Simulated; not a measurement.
**F2GeH: single point in a Gaussian basis in Python**

Wanted for F2GeH: a single point in a Gaussian basis. SMILES: [F][GeH][F].

Computed with an electronic-structure code, driven from Python. Level of theory: RPA/def2-TZVP.

## Step 1: Starting point

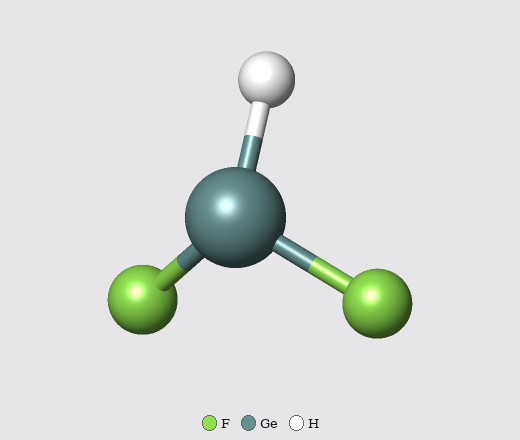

The structure that the script starts from, seen from a chosen angle (fluorine green, germanium teal, hydrogen white).

The script holds or builds the structure itself.

## Step 2: The script

Contents of energy_f2geh.py:

```python
'''Electronic structure of the F2GeH molecule.'''

import dft as az
from ase import Atoms


def main() -> None:
    atoms = Atoms(['F', 'Ge', 'F', 'H'], positions=[
        (-0.2185, -0.0492, 1.6278),
        (0.4107, -0.0557, -0.0026),
        (-0.4318, -1.291, -0.9564),
        (0.2951, 1.3356, -0.689),
    ])
    molecule = az.Crystal.molecule_from_ase(atoms)

    model = molecule.calculation()
    model = model.basis(gaussian='def2-TZVP')
    model = model.correlation('rpa')
    model = model.spin('collinear', total=1)
    result = model.run(threads=1, pin='off')
    summary = result.report

    for key in ('converged', 'free_energy_ev', 'reference_energy_ev', 'n_frozen', 'n_occupied', 'n_virtual'):
        print(f'{key:22s} {summary[key]}')

    parts = summary['correlation']
    for name in ('random_phase', 'coupled_cluster', 'perturbative'):
        if name in parts:
            print(f'{name:16s} {parts[name]["energy"]["hartree"]:12.7f} Ha')
    if 'second_order' in parts:
        pair = parts['second_order']
        print(f'MP2 same spin {pair["same_spin"]["hartree"]:.7f} Ha, opposite spin {pair["opposite_spin"]["hartree"]:.7f} Ha')


if __name__ == '__main__':
    main()
```

## Step 3: Running it

On the command line:

```
> python energy_f2geh.py
```

Standard output:

```text
converged              True
free_energy_ev         -61927.05877850108
reference_energy_ev    -61904.70126452214
n_frozen               11
n_occupied             [15, 14]
n_virtual              [90, 91]
random_phase       -0.8216235 Ha
```

Wall time 3 s (1 thread of Intel Xeon 6975P-C (Granite Rapids), shared host); peak memory 0.31 GiB.

Lines on the test bed's own set-up are left out of the output.

## Step 4: What the engine kept of the run

The report of the run holds:

| item | value |
| --- | --- |
| SCF cycles in all | 12 |
| orbitals (without the frozen core) | 105 |
| total energy (eV) | -61927.05878 |

## Step 5: Again, from the shell

Run from a file, the same calculation prints its log.

Contents of input.yaml:

```yaml
crystal:
  periodic: [false, false, false]
  atoms:
    - { symbol: F, position_ang: [-0.2185, -0.0492, 1.6278] }
    - { symbol: Ge, position_ang: [0.4107, -0.0557, -0.0026] }
    - { symbol: F, position_ang: [-0.4318, -1.291, -0.9564] }
    - { symbol: H, position_ang: [0.2951, 1.3356, -0.689] }
basis:
  gaussian: { orbitals: def2-TZVP }
magnetization:
  spin_polarized: true
  initial_magnetization: 1.0
correlation:
  method: rpa
```

On the command line:

```
> dft run input.yaml --threads 1 --pin off --max-ram 4096MiB --backend cpu --events-out ev --progress --plain --runs-dir out
```

Standard output:

```text
Warning: RAYON_NUM_THREADS=1 ignored (pool sized by the plan → 1); use --threads N
Engine: dft, x86_64-unknown-linux-gnu
Functional definition: HF
  exchange = exact_x
  correlation = 0
791 factors; integrals over basis functions are off by at most 8.9e-4 eV
mean field evaluation 1: about -61901.5458 eV, gradient 2.8e1 eV
mean field evaluation 2: about -61901.5503 eV, gradient 2.8e1 eV
mean field evaluation 4: about -61904.6048 eV, gradient 2.3e0 eV
mean field evaluation 8: about -61904.6997 eV, gradient 2.4e-1 eV
mean field -61904.70126452 eV, -2274.9558109576 hartree, gradient 4.6e-6 eV, S^2 0.757101; 0 other end points of the search recorded, 0 dependent functions left out
11 core orbitals not correlated: weight in the atoms' cores, before any rotation towards them, 1.000 or more for the frozen orbitals, at most 0.000 for the correlated occupied ones
reference -61904.70126452 eV, -2274.9558109576 hartree; 15, 14 occupied and 90, 91 virtual orbitals, 791 factors
Total energy: -61927.05877850 eV, -2275.7774344419 hartree
```

Wall time 2.5 s (1 thread of Intel Xeon 6975P-C (Granite Rapids), shared host); peak memory 0.23 GiB.

Script and command line differ by 0.000 meV in the energy.

## Step 6: Results

```
                           quantity           value
                       total energy  -61927.0588 eV
<S²> of the mean field (pure state)    0.757 (0.75)
```

In words: The run converged in 12 cycles with 105 orbitals. Caveats:
- The geometry is a force-field or estimated start, not a minimum of this method, and the basis set is short of its limit.
- The species is open-shell (spin multiplicity 2).
